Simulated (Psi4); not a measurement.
# NO+ (SMILES N#[O+]): B3LYP/6-31G(d) (spherical functions)

Aim: the energy change on altering one bond length of NO+ at B3LYP/6-31G* (spherical functions), from 2 runs. 

The calculation is run with Psi4 1.11.

2 further runs of the same task are left out: 2 set aside as unsound or not needed.

## (1) Starting point

NO+: 2 atoms, total charge +1, spin state singlet. SMILES: `N#[O+]`. Geometry: the measured bond length.

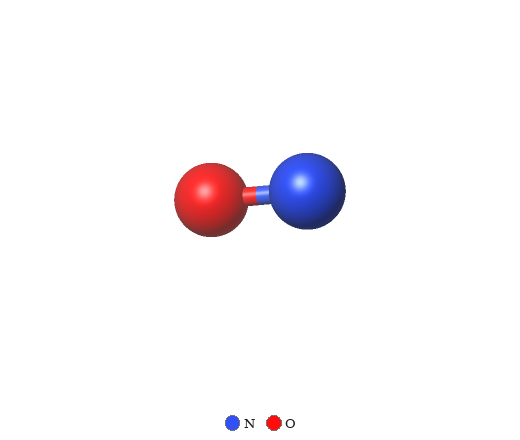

The structure, seen from a chosen angle (nitrogen blue, oxygen red).

## (2) Energy and gradient at B3LYP/6-31G(d) (spherical functions)

no.xyz reads:

```xyz
2
NO
N      0.000000     0.000000     0.000000
O      0.000000     0.000000     1.063220
```

job.py reads:

```python
import psi4

psi4.set_memory(1600000000)
psi4.set_num_threads(1)
psi4.core.set_output_file('run.log', False)

with open('no.xyz') as f:
    atoms = ''.join(f.readlines()[2:])
molecule = psi4.geometry('1 1\n' + atoms + 'symmetry c1')

psi4.set_options({
    'puream': True,
    'e_convergence': 1e-09,
    'd_convergence': 1e-08,
    'scf_type': 'pk',
    'dft_radial_points': 99,
    'dft_spherical_points': 590,
})

e_tot, wfn = psi4.gradient('b3lyp/6-31G*', return_wfn=True)
print('gradient / Eh bohr^-1')
print(e_tot.np.round(6))
print(f'energy = {wfn.energy():.10f} Eh')
```

Run with:

```
$ python job.py
```

run.log:

```text
[...]
  Running in c1 symmetry.
[...]
  Nuclear repulsion =   27.871864522413048
[...]
  Multiplicity = 1
[...]
  Nalpha       = 7
  Nbeta        = 7
[...]
    Number of basis functions: 28
[...]
   @RKS iter   1:  -129.51852992075959    1.93013e-01   4.98661e-03 ADIIS/DIIS
[...]
   @RKS iter   8:  -129.52731031523027   -5.00222e-12   8.74637e-09 DIIS
[...]
    Orbital Energies [Eh]
    ---------------------
    Doubly Occupied:
       1A    -19.800199     2A    -14.992262     3A     -1.792927
       4A     -1.097348     5A     -0.990857     6A     -0.990857
       7A     -0.921108
[...]
  @RKS Final Energy:  -129.52731031523027
   => Energetics <=
    Nuclear Repulsion Energy =             27.8718645224130483
    One-Electron Energy =                -224.9256501254925524
    Two-Electron Energy =                  79.6299461134220081
    DFT Exchange-Correlation Energy =     -12.1034708255727494
    Empirical Dispersion Energy =           0.0000000000000000
    VV10 Nonlocal Energy =                  0.0000000000000000
    Total Energy =                       -129.5273103152302667
[...]
 Multipole Moments:
 ------------------------------------------------------------------------------------
     Multipole            Electronic (a.u.)      Nuclear  (a.u.)        Total (a.u.)
 ------------------------------------------------------------------------------------
 L = 1.  Multiply by 2.5417464519 to convert [e a0] to [Debye]
 Dipole X            :          0.0000000            0.0000000            0.0000000
 Dipole Y            :         -0.0000000            0.0000000           -0.0000000
 Dipole Z            :         -0.1705283            0.0040314           -0.1664970
 Magnitude           :                                                    0.1664970
[...]
  -Total Gradient:
     Atom            X                  Y                   Z
    ------   -----------------  -----------------  -----------------
       1        0.000000000000     0.000000000000     0.032571590934
       2        0.000000000000     0.000000000000    -0.032571314883
[...]
```

On the terminal:

```text
gradient / Eh bohr^-1
[[ 0.        0.        0.032572]
 [ 0.        0.       -0.032571]]
energy = -129.5273103152 Eh
```

Run time: 3 s. Hardware: 1 thread of Intel Xeon Platinum 8375C at 2.90GHz (Ice Lake), shared host; peak memory 0.3 GiB.

## (3) The distorted shape

no.xyz reads:

```xyz
2
NO
N      0.000000     0.000000    -0.159480
O      0.000000     0.000000     1.063220
```

job.py reads:

```python
import psi4

psi4.set_memory(1600000000)
psi4.set_num_threads(1)
psi4.set_output_file('run.log', False)

with open('no.xyz') as f:
    atoms = ''.join(f.readlines()[2:])
mol = psi4.geometry('1 1\n' + atoms + 'symmetry c1\nno_reorient\nno_com')

psi4.set_options({
    'basis': '6-31G*',
    'puream': True,
    'e_convergence': 1e-09,
    'd_convergence': 1e-08,
    'scf_type': 'pk',
    'dft_radial_points': 99,
    'dft_spherical_points': 590,
})

e = psi4.gradient('b3lyp')
print('gradient / Eh bohr^-1')
print(e.np.round(6))
for k, v in sorted(psi4.core.scalar_variables().items()):
    print(f'{k:45s} {v:18.10f}')
```

Run with:

```
$ python job.py
```

run.log:

```text
[...]
  Running in c1 symmetry.
[...]
  Nuclear repulsion =   24.236463398642350
[...]
  Multiplicity = 1
[...]
  Nalpha       = 7
  Nbeta        = 7
[...]
    Number of basis functions: 28
[...]
   @RKS iter   1:  -129.45393392132840   -8.74563e-02   8.53517e-03 DIIS/ADIIS
[...]
   @RKS iter   8:  -129.47931837167312   -3.60671e-11   8.65435e-09 DIIS
[...]
    Orbital Energies [Eh]
    ---------------------
    Doubly Occupied:
       1A    -19.793194     2A    -15.019905     3A     -1.651863
       4A     -1.120338     5A     -0.915417     6A     -0.915417
       7A     -0.908094
[...]
  @RKS Final Energy:  -129.47931837167312
   => Energetics <=
    Nuclear Repulsion Energy =             24.2364633986423499
    One-Electron Energy =                -218.1741849860844695
    Two-Electron Energy =                  76.4249897664152087
    DFT Exchange-Correlation Energy =     -11.9665865506461877
    Empirical Dispersion Energy =           0.0000000000000000
    VV10 Nonlocal Energy =                  0.0000000000000000
    Total Energy =                       -129.4793183716731164
[...]
 Multipole Moments:
 ------------------------------------------------------------------------------------
     Multipole            Electronic (a.u.)      Nuclear  (a.u.)        Total (a.u.)
 ------------------------------------------------------------------------------------
 L = 1.  Multiply by 2.5417464519 to convert [e a0] to [Debye]
 Dipole X            :          0.0000000            0.0000000            0.0000000
 Dipole Y            :         -0.0000000            0.0000000           -0.0000000
 Dipole Z            :        -13.3378397           13.9639422            0.6261025
 Magnitude           :                                                    0.6261025
[...]
  -Total Gradient:
     Atom            X                  Y                   Z
    ------   -----------------  -----------------  -----------------
       1       -0.000000000000     0.000000000000    -0.280436214215
       2       -0.000000000000    -0.000000000000     0.280435205850
[...]
```

On the terminal:

```text
gradient / Eh bohr^-1
[[-0.        0.       -0.280436]
 [-0.       -0.        0.280435]]
CURRENT ENERGY                                   -129.4793183717
CURRENT REFERENCE ENERGY                         -129.4793183717
DD SOLVATION ENERGY                                 0.0000000000
DFT FUNCTIONAL TOTAL ENERGY                      -129.4793183717
DFT TOTAL ENERGY                                 -129.4793183717
DFT VV10 ENERGY                                     0.0000000000
DFT XC ENERGY                                     -11.9665865506
GRID ELECTRONS ALPHA                                6.9999999936
GRID ELECTRONS BETA                                 6.9999999936
GRID ELECTRONS TOTAL                               13.9999999873
NUCLEAR REPULSION ENERGY                           24.2364633986
ONE-ELECTRON ENERGY                              -218.1741849861
PCM POLARIZATION ENERGY                             0.0000000000
PE ENERGY                                           0.0000000000
SCF ITERATION ENERGY                             -129.4793183717
SCF ITERATIONS                                      8.0000000000
SCF TOTAL ENERGY                                 -129.4793183717
TWO-ELECTRON ENERGY                                76.4249897664
XC GRID RADIAL POINTS                              99.0000000000
XC GRID SPHERICAL POINTS                          590.0000000000
XC GRID TOTAL POINTS                           108479.0000000000
```

It took 3.3 s on 1 thread of Intel Xeon Platinum 8375C at 2.90GHz (Ice Lake), shared host; peak memory 0.3 GiB.

## (4) Outcome

At B3LYP/6-31G* (spherical functions):

| quantity | value |
| --- | --- |
| first shape: total energy | -129.52731 Eh |
| first shape: HOMO energy | -25.06 eV |
| first shape: LUMO energy | -13.55 eV |
| first shape: HOMO–LUMO gap | 11.52 eV |
| first shape: largest force on an atom | 1.675 eV/Å |
| distorted shape: total energy | -129.47932 Eh |
| distorted shape: HOMO energy | -24.71 eV |
| distorted shape: LUMO energy | -15.21 eV |
| distorted shape: HOMO–LUMO gap | 9.50 eV |
| distorted shape: largest force on an atom | 14.421 eV/Å |
| energy change with the N1–O2 bond stretched from 1.063 to 1.223 Å | 1.306 eV |

What this shows: With the N1–O2 bond stretched from 1.063 to 1.223 Å the energy rises by 1.31 eV (126 kJ/mol). The first shape isn't relaxed at this level, so the change isn't measured from a minimum. The largest force (first shape) is 1.67 eV/Å: the shape isn't a stationary point for this species at this level.
